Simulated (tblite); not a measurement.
# Geometry relaxation of C$_{4}$H$_{10}$BGa (part 2 of 4)

C$_{4}$H$_{10}$BGa; GFN2-xTB geometry optimisation, gas phase (tblite 0.8.0). It belongs to a series of runs on one base structure; here: H on C replaced by BH2.

Geometry of the input (Å):
```
B  3.2752  0.2927  -0.0125
C  1.7765  -0.1845  0.0475
C  0.8883  0.6738  0.4910
Ga -0.9036  -0.0550  0.5086
C  -1.8996  1.4265  -0.5272
C  -1.6363  -1.7720  0.4826
H  3.5350  1.1681  -0.7701
H  4.1021  -0.5259  0.1786
H  1.5406  -1.2052  -0.2425
H  1.1615  1.6900  0.7869
H  -2.5311  0.8025  -1.1909
H  -1.3373  2.2169  -1.0352
H  -2.4330  1.7758  0.3851
H  -2.6361  -1.6283  0.8993
H  -1.1614  -2.6638  0.9339
H  -1.7483  -2.0026  -0.5875
```

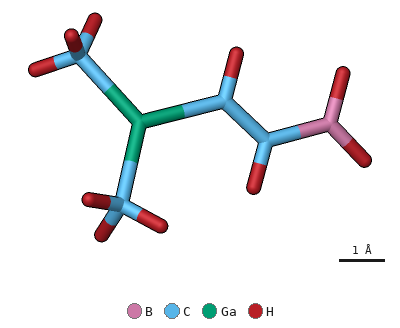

*The geometry at step 53 of the log (stick view, seen at a tilt).*

Trajectory as extended XYZ, continued:
```
16
Properties=species:S:1:pos:R:3:forces:R:3 step=31 energy=-435.04004
B     3.4704    0.1811   -0.1240    0.0440   0.0140   0.0930
C     2.0014   -0.2387    0.0760   -0.0190  -0.0190  -0.0080
C     0.9828    0.5421    0.4825   -0.0410   0.0700  -0.0190
Ga   -0.9807    0.0549    0.2726   -0.0190  -0.0420  -0.0280
C    -2.1618    1.5484   -0.4983    0.0600  -0.0590   0.0470
C    -1.6995   -1.8563    0.4618    0.0210   0.0410  -0.0110
H     3.7548    1.2516   -0.4934   -0.0610   0.0920   0.0200
H     4.3241   -0.5873    0.0792    0.0730  -0.1080   0.0100
H     1.7660   -1.2875   -0.1062   -0.0670  -0.0780  -0.0520
H     1.2150    1.5784    0.7328    0.0740   0.0980  -0.0750
H    -2.8418    1.1008   -1.2312   -0.0300   0.0790   0.0310
H    -1.5543    2.3026   -1.0079   -0.0260  -0.0190   0.0010
H    -2.7643    2.0611    0.2557   -0.0260  -0.0250  -0.0250
H    -2.6808   -1.8625    0.9525    0.1160  -0.0250  -0.0650
H    -1.0155   -2.4915    1.0358   -0.0990   0.0060  -0.0760
H    -1.8234   -2.2884   -0.5404   -0.0020  -0.0260   0.1560
16
Properties=species:S:1:pos:R:3:forces:R:3 step=34 energy=-435.05468
B     3.4788    0.1744   -0.0971   -0.0010  -0.0570   0.0500
C     2.0041   -0.2544    0.0623    0.0020   0.0460   0.0630
C     0.9896    0.5486    0.4451   -0.0530   0.0030  -0.1090
Ga   -0.9898    0.0572    0.2356    0.1700  -0.0030  -0.0790
C    -2.1729    1.5543   -0.5118   -0.0150   0.0160   0.0320
C    -1.6930   -1.8530    0.4579    0.0030  -0.0670   0.0100
H     3.7573    1.2693   -0.4031   -0.0170  -0.0110   0.0590
H     4.3188   -0.6235    0.0724    0.0440   0.0360  -0.0190
H     1.7819   -1.3123   -0.1042   -0.1350   0.0780  -0.0070
H     1.2356    1.5957    0.6588    0.0100  -0.0910  -0.0840
H    -2.8868    1.1464   -1.2347   -0.0240   0.0080   0.0570
H    -1.6060    2.3443   -1.0108    0.0800  -0.0390  -0.0050
H    -2.7410    2.0296    0.2908   -0.1110   0.0150   0.0120
H    -2.6653   -1.8749    0.9621    0.0510   0.0420  -0.0290
H    -0.9947   -2.4593    1.0442   -0.0350  -0.0130  -0.0430
H    -1.8243   -2.3333   -0.5199    0.0300   0.0380   0.0900
16
Properties=species:S:1:pos:R:3:forces:R:3 step=37 energy=-435.06753
B     3.4920    0.1630   -0.0606   -0.0240  -0.0130  -0.0560
C     2.0120   -0.2643    0.0670   -0.0080  -0.0320   0.0030
C     0.9892    0.5520    0.3957    0.1070  -0.0320  -0.0850
Ga   -0.9794    0.0595    0.1935   -0.0980  -0.0270  -0.1060
C    -2.1915    1.5660   -0.5122   -0.0460   0.0280   0.0430
C    -1.6851   -1.8542    0.4565    0.0710   0.0900   0.0190
H     3.7568    1.2756   -0.3304    0.0140  -0.1190   0.1110
H     4.3342   -0.6457    0.0568   -0.0130   0.1060   0.0050
H     1.7793   -1.3191   -0.1067   -0.0800   0.0680   0.0260
H     1.2495    1.5943    0.5979   -0.0370   0.0270  -0.0360
H    -2.9271    1.1839   -1.2276    0.0280  -0.0530   0.0360
H    -1.6316    2.3647   -1.0104    0.0340  -0.0640   0.0630
H    -2.7543    2.0220    0.3090    0.0050   0.0160  -0.0180
H    -2.6484   -1.8800    0.9663   -0.0870   0.1090   0.0750
H    -0.9809   -2.4396    1.0461    0.1130  -0.0940   0.0990
H    -1.8223   -2.3691   -0.4936    0.0230  -0.0100  -0.1770
16
Properties=species:S:1:pos:R:3:forces:R:3 step=40 energy=-435.08669
B     3.4947    0.1381   -0.0107   -0.0070   0.0240  -0.0290
C     2.0154   -0.2833    0.0663   -0.0660  -0.0180  -0.1390
C     0.9914    0.5617    0.2913    0.0210   0.0470  -0.0150
Ga   -0.9737    0.0587    0.0992   -0.1360  -0.0680  -0.0030
C    -2.2127    1.5796   -0.5114   -0.0680  -0.0240   0.0240
C    -1.6594   -1.8527    0.4574    0.0240  -0.0420  -0.0230
H     3.7525    1.2695   -0.1696    0.0620  -0.0320   0.0730
H     4.3381   -0.6687    0.0419    0.0610   0.0040   0.0130
H     1.7492   -1.3229   -0.1086    0.0140  -0.1890   0.0540
H     1.2636    1.6026    0.4643   -0.0640   0.1370   0.0080
H    -2.9820    1.2310   -1.2063    0.0110  -0.0720  -0.0100
H    -1.6737    2.3986   -1.0015   -0.0090  -0.0560   0.1270
H    -2.7422    1.9808    0.3603    0.0490   0.0900  -0.0570
H    -2.6216   -1.8541    0.9846    0.1090   0.0860  -0.0420
H    -0.9411   -2.4156    1.0627   -0.0170   0.0330   0.0150
H    -1.8061   -2.4144   -0.4723    0.0150   0.0810   0.0040
16
Properties=species:S:1:pos:R:3:forces:R:3 step=43 energy=-435.09928
B     3.5005    0.1090    0.0414    0.0160   0.0100   0.0130
C     2.0135   -0.3101    0.0443   -0.2250   0.2380  -0.0810
C     0.9923    0.5712    0.1646    0.1030  -0.1880  -0.0420
Ga   -0.9896    0.0487   -0.0160    0.1160   0.0610   0.1390
C    -2.2515    1.5946   -0.5082   -0.0130  -0.0940   0.0460
C    -1.6242   -1.8528    0.4556    0.0750  -0.0690  -0.0460
H     3.7651    1.2562    0.0347    0.0080  -0.1750   0.0360
H     4.3554   -0.6966    0.0227   -0.0830   0.0830   0.0010
H     1.7293   -1.3561   -0.0991    0.0850   0.0290   0.0610
H     1.2559    1.6242    0.3101   -0.0230  -0.0800  -0.0520
H    -3.0497    1.2773   -1.1836   -0.0340  -0.0150   0.0060
H    -1.7304    2.4369   -0.9734    0.0170  -0.0430   0.0570
H    -2.7253    1.9521    0.4131   -0.0190   0.0600  -0.0730
H    -2.5752   -1.8142    1.0021    0.0940   0.0090  -0.0820
H    -0.8894   -2.3739    1.0878   -0.1340   0.1020  -0.1420
H    -1.7844   -2.4577   -0.4486    0.0170   0.0720   0.1610
16
Properties=species:S:1:pos:R:3:forces:R:3 step=47 energy=-435.11082
B     3.4963    0.1061    0.0373    0.0050   0.0410  -0.0280
C     2.0069   -0.3034    0.0309   -0.0370   0.0530   0.0210
C     0.9891    0.5738    0.1682    0.0840  -0.0800  -0.0090
Ga   -0.9800    0.0527    0.0091   -0.0490   0.0230   0.0770
C    -2.2546    1.5811   -0.5000   -0.0210   0.0260   0.0410
C    -1.6185   -1.8503    0.4502    0.0090   0.0610  -0.0220
H     3.7664    1.2463    0.0265    0.0160  -0.0220   0.0380
H     4.3579   -0.6878    0.0250   -0.0770  -0.0230   0.0120
H     1.7312   -1.3533   -0.0924    0.0230   0.0120  -0.0040
H     1.2551    1.6241    0.3161   -0.0110  -0.0180  -0.0680
H    -3.0475    1.2647   -1.1856    0.0460   0.0010   0.0370
H    -1.7142    2.4154   -0.9602    0.0000  -0.0660  -0.0240
H    -2.7402    1.9758    0.3994   -0.0270  -0.0300  -0.0240
H    -2.5685   -1.8061    0.9912   -0.0150   0.0290  -0.0100
H    -0.9006   -2.3807    1.0807    0.0360  -0.0040  -0.0130
H    -1.7864   -2.4494   -0.4487    0.0170  -0.0040  -0.0220
16
Properties=species:S:1:pos:R:3:forces:R:3 step=50 energy=-435.11687
B     3.4903    0.0937    0.0631    0.0360   0.0440  -0.0120
C     2.0004   -0.3075    0.0124    0.0360   0.0040   0.0440
C     0.9853    0.5759    0.0986    0.0450  -0.0060   0.0170
Ga   -0.9801    0.0601   -0.0155   -0.0360  -0.0310   0.0060
C    -2.2706    1.5771   -0.4869   -0.0050   0.0380   0.0220
C    -1.5927   -1.8381    0.4420   -0.0230  -0.0740   0.0300
H     3.7698    1.2288    0.1389    0.0050  -0.0120   0.0100
H     4.3465   -0.7043    0.0203   -0.0650  -0.0290   0.0020
H     1.7245   -1.3587   -0.0875    0.0050  -0.0190  -0.0180
H     1.2498    1.6289    0.2156    0.0230   0.0270  -0.0500
H    -3.0723    1.2781   -1.1678    0.0140  -0.0310   0.0290
H    -1.7315    2.4122   -0.9441    0.0150  -0.0020  -0.0340
H    -2.7394    1.9613    0.4241   -0.0580  -0.0030   0.0050
H    -2.5395   -1.7705    0.9894   -0.0030  -0.0230  -0.0210
H    -0.8764   -2.3635    1.0829   -0.0060   0.0520  -0.0440
H    -1.7718   -2.4648   -0.4380    0.0170   0.0650   0.0150
16
Properties=species:S:1:pos:R:3:forces:R:3 step=53 energy=-435.11972
B     3.4956    0.0947    0.0681   -0.0170  -0.0270   0.0360
C     2.0068   -0.3094    0.0134    0.0010  -0.0200  -0.0090
C     0.9883    0.5705    0.0795   -0.0220   0.0400   0.0050
Ga   -0.9871    0.0623   -0.0201    0.0190  -0.0020  -0.0190
C    -2.2818    1.5841   -0.4805    0.0210  -0.0270  -0.0010
C    -1.5895   -1.8383    0.4407   -0.0180   0.0220   0.0030
H     3.7794    1.2244    0.1782    0.0150   0.0070  -0.0100
H     4.3366   -0.7165    0.0158    0.0070  -0.0110  -0.0140
H     1.7351   -1.3625   -0.0846    0.0140  -0.0030   0.0110
H     1.2512    1.6263    0.1772    0.0140   0.0270  -0.0250
H    -3.0833    1.2834   -1.1602    0.0050  -0.0470   0.0110
H    -1.7405    2.4136   -0.9456   -0.0080   0.0200   0.0150
H    -2.7538    1.9621    0.4308   -0.0230   0.0380   0.0010
H    -2.5345   -1.7690    0.9882   -0.0280  -0.0470   0.0180
H    -0.8635   -2.3471    1.0804    0.0050   0.0000   0.0010
H    -1.7665   -2.4697   -0.4339    0.0160   0.0300  -0.0230
16
Properties=species:S:1:pos:R:3:forces:R:3 step=56 energy=-435.12154
B     3.4973    0.0946    0.0702    0.0030  -0.0250  -0.0060
C     2.0094   -0.3090    0.0156   -0.0450   0.0320   0.0110
C     0.9907    0.5727    0.0847    0.0070  -0.0130  -0.0260
Ga   -0.9877    0.0630   -0.0119    0.0140   0.0400   0.0160
C    -2.2843    1.5836   -0.4743   -0.0160   0.0260   0.0210
C    -1.5951   -1.8374    0.4416    0.0000   0.0420   0.0040
H     3.7873    1.2230    0.1711    0.0070   0.0190   0.0050
H     4.3343   -0.7194    0.0119    0.0280  -0.0230  -0.0020
H     1.7436   -1.3637   -0.0810   -0.0200   0.0120   0.0180
H     1.2569    1.6293    0.1743   -0.0030  -0.0060  -0.0110
H    -3.0799    1.2700   -1.1566    0.0350  -0.0240  -0.0050
H    -1.7372    2.4085   -0.9438   -0.0430  -0.0090   0.0040
H    -2.7733    1.9797    0.4224    0.0380  -0.0150  -0.0180
H    -2.5419   -1.7813    0.9871   -0.0140  -0.0330   0.0180
H    -0.8637   -2.3446    1.0756    0.0020  -0.0220   0.0190
H    -1.7640   -2.4601   -0.4395    0.0080   0.0010  -0.0460
16
Properties=species:S:1:pos:R:3:forces:R:3 step=59 energy=-435.12316
B     3.4927    0.0902    0.0779    0.0330   0.0140  -0.0260
C     2.0031   -0.3064    0.0142    0.0370  -0.0010   0.0070
C     0.9887    0.5794    0.0701    0.0080   0.0070  -0.0300
Ga   -0.9836    0.0678   -0.0102   -0.0100   0.0120   0.0330
C    -2.2820    1.5807   -0.4665   -0.0120   0.0060  -0.0100
C    -1.5933   -1.8304    0.4426    0.0140  -0.0260  -0.0020
H     3.7883    1.2185    0.1893   -0.0060  -0.0340   0.0030
H     4.3263   -0.7279    0.0116    0.0160  -0.0060   0.0060
H     1.7373   -1.3615   -0.0779   -0.0400   0.0150   0.0330
H     1.2588    1.6360    0.1444   -0.0040  -0.0030   0.0070
H    -3.0718    1.2534   -1.1482   -0.0020  -0.0050  -0.0120
H    -1.7420    2.4060   -0.9405   -0.0280   0.0220  -0.0150
H    -2.7725    1.9769    0.4270    0.0010   0.0000   0.0160
H    -2.5420   -1.7835    0.9882    0.0250  -0.0310  -0.0220
H    -0.8611   -2.3439    1.0731   -0.0250   0.0020  -0.0020
H    -1.7547   -2.4464   -0.4474   -0.0070   0.0280   0.0130
16
Properties=species:S:1:pos:R:3:forces:R:3 step=62 energy=-435.12487
B     3.4974    0.0860    0.0774   -0.0100  -0.0290   0.0180
C     2.0050   -0.3038    0.0147    0.0230  -0.0280  -0.0120
C     0.9924    0.5843    0.0529    0.0060   0.0180   0.0080
Ga   -0.9819    0.0761   -0.0027   -0.0260  -0.0170   0.0220
C    -2.2872    1.5829   -0.4609    0.0210  -0.0150  -0.0200
C    -1.5920   -1.8273    0.4431    0.0080   0.0120  -0.0030
H     3.7945    1.2110    0.2095    0.0120  -0.0250  -0.0180
H     4.3248   -0.7393    0.0107    0.0140   0.0210  -0.0070
H     1.7295   -1.3578   -0.0639   -0.0010   0.0060   0.0290
H     1.2637    1.6405    0.1161   -0.0010   0.0260  -0.0010
H    -3.0688    1.2394   -1.1440   -0.0310   0.0120   0.0160
H    -1.7573    2.4102   -0.9412   -0.0080   0.0320  -0.0190
H    -2.7781    1.9797    0.4315   -0.0340  -0.0060   0.0050
H    -2.5415   -1.7999    0.9869   -0.0010   0.0150  -0.0190
H    -0.8602   -2.3405    1.0723    0.0150  -0.0270  -0.0080
H    -1.7480   -2.4327   -0.4548    0.0150   0.0080   0.0090
16
Properties=species:S:1:pos:R:3:forces:R:3 step=65 energy=-435.12582
B     3.5009    0.0806    0.0789   -0.0030  -0.0120   0.0020
C     2.0081   -0.3043    0.0143   -0.0460   0.0260   0.0220
C     0.9973    0.5878    0.0469   -0.0030  -0.0090   0.0270
Ga   -0.9833    0.0792    0.0045    0.0190   0.0190   0.0040
C    -2.2913    1.5841   -0.4588   -0.0180   0.0260   0.0030
C    -1.5904   -1.8259    0.4434    0.0080  -0.0110   0.0110
H     3.8007    1.2039    0.2137    0.0090  -0.0030  -0.0140
H     4.3303   -0.7413    0.0080    0.0110  -0.0080  -0.0050
H     1.7252   -1.3565   -0.0518    0.0110  -0.0150   0.0080
H     1.2678    1.6453    0.1064    0.0040  -0.0050  -0.0160
H    -3.0724    1.2348   -1.1405   -0.0080   0.0110   0.0110
H    -1.7649    2.4134   -0.9425   -0.0190  -0.0040  -0.0060
H    -2.7900    1.9855    0.4292    0.0060  -0.0290  -0.0170
H    -2.5420   -1.8080    0.9832   -0.0080   0.0330  -0.0010
H    -0.8595   -2.3435    1.0705    0.0140  -0.0160  -0.0090
H    -1.7438   -2.4262   -0.4577    0.0240   0.0000  -0.0190
16
Properties=species:S:1:pos:R:3:forces:R:3 step=68 energy=-435.12671
B     3.5009    0.0738    0.0820    0.0050   0.0240  -0.0110
C     2.0051   -0.3032    0.0171    0.0170  -0.0200   0.0310
C     0.9978    0.5919    0.0419   -0.0150   0.0120   0.0260
Ga   -0.9827    0.0850    0.0114    0.0180   0.0080  -0.0240
C    -2.2936    1.5868   -0.4582   -0.0240  -0.0120  -0.0030
C    -1.5864   -1.8244    0.4449    0.0140   0.0000  -0.0110
H     3.8069    1.1956    0.2203   -0.0040  -0.0050  -0.0130
H     4.3319   -0.7462    0.0056   -0.0140  -0.0240  -0.0030
H     1.7210   -1.3561   -0.0387   -0.0020  -0.0040   0.0100
H     1.2711    1.6494    0.0875    0.0050  -0.0080  -0.0080
H    -3.0761    1.2308   -1.1342   -0.0110  -0.0050  -0.0140
H    -1.7775    2.4194   -0.9467   -0.0150  -0.0080   0.0170
H    -2.7949    1.9795    0.4311    0.0080   0.0140   0.0090
H    -2.5418   -1.8080    0.9793    0.0240   0.0100  -0.0050
H    -0.8553   -2.3482    1.0673   -0.0140   0.0050   0.0040
H    -1.7338   -2.4173   -0.4629    0.0080   0.0110  -0.0060
16
Properties=species:S:1:pos:R:3:forces:R:3 step=71 energy=-435.12766
B     3.5028    0.0703    0.0783   -0.0070  -0.0320   0.0240
C     2.0041   -0.3032    0.0264    0.0270  -0.0100   0.0070
C     0.9987    0.5950    0.0469    0.0410  -0.0110  -0.0120
Ga   -0.9799    0.0927    0.0161   -0.0320  -0.0180  -0.0170
C    -2.3014    1.5877   -0.4576    0.0090  -0.0300  -0.0030
C    -1.5813   -1.8222    0.4439    0.0150   0.0460  -0.0280
H     3.8164    1.1884    0.2211   -0.0080   0.0150  -0.0250
H     4.3296   -0.7558    0.0032   -0.0330  -0.0010  -0.0150
H     1.7193   -1.3570   -0.0199   -0.0070   0.0200   0.0280
H     1.2770    1.6512    0.0692    0.0030   0.0120   0.0190
H    -3.0823    1.2252   -1.1315   -0.0210  -0.0140  -0.0100
H    -1.7946    2.4238   -0.9485    0.0070   0.0000   0.0070
H    -2.8010    1.9788    0.4324   -0.0120   0.0130   0.0260
H    -2.5389   -1.8096    0.9742    0.0210   0.0050  -0.0130
H    -0.8536   -2.3511    1.0647    0.0020   0.0040   0.0120
H    -1.7224   -2.4052   -0.4712   -0.0050   0.0000  -0.0010
16
Properties=species:S:1:pos:R:3:forces:R:3 step=74 energy=-435.12912
B     3.5050    0.0629    0.0783    0.0080  -0.0390   0.0090
C     2.0058   -0.3052    0.0444   -0.0430   0.0460   0.0100
C     1.0048    0.5993    0.0568    0.0290  -0.0190  -0.0470
Ga   -0.9783    0.1018    0.0199    0.0080   0.0090   0.0010
C    -2.3143    1.5850   -0.4562   -0.0040   0.0160   0.0140
C    -1.5696   -1.8141    0.4386   -0.0030  -0.0230  -0.0010
H     3.8285    1.1796    0.2053   -0.0180   0.0270  -0.0150
H     4.3258   -0.7672   -0.0048   -0.0130  -0.0200  -0.0110
H     1.7122   -1.3565    0.0135    0.0040   0.0000   0.0340
H     1.2877    1.6544    0.0571    0.0080   0.0120   0.0350
H    -3.0944    1.2156   -1.1291    0.0080  -0.0050   0.0170
H    -1.8140    2.4249   -0.9485    0.0090  -0.0210  -0.0100
H    -2.8147    1.9823    0.4326    0.0010  -0.0350  -0.0010
H    -2.5307   -1.8071    0.9620   -0.0100   0.0160  -0.0160
H    -0.8546   -2.3592    1.0609    0.0240   0.0430  -0.0080
H    -1.7070   -2.3875   -0.4831   -0.0090  -0.0080  -0.0110
```

The GFN2-xTB geometry optimisation behind this (16 atoms in its input) took 2.5 s of wall time on one thread of Intel Xeon at 2.5 GHz, with a peak memory of 0.18 GiB. The host was shared with other jobs.
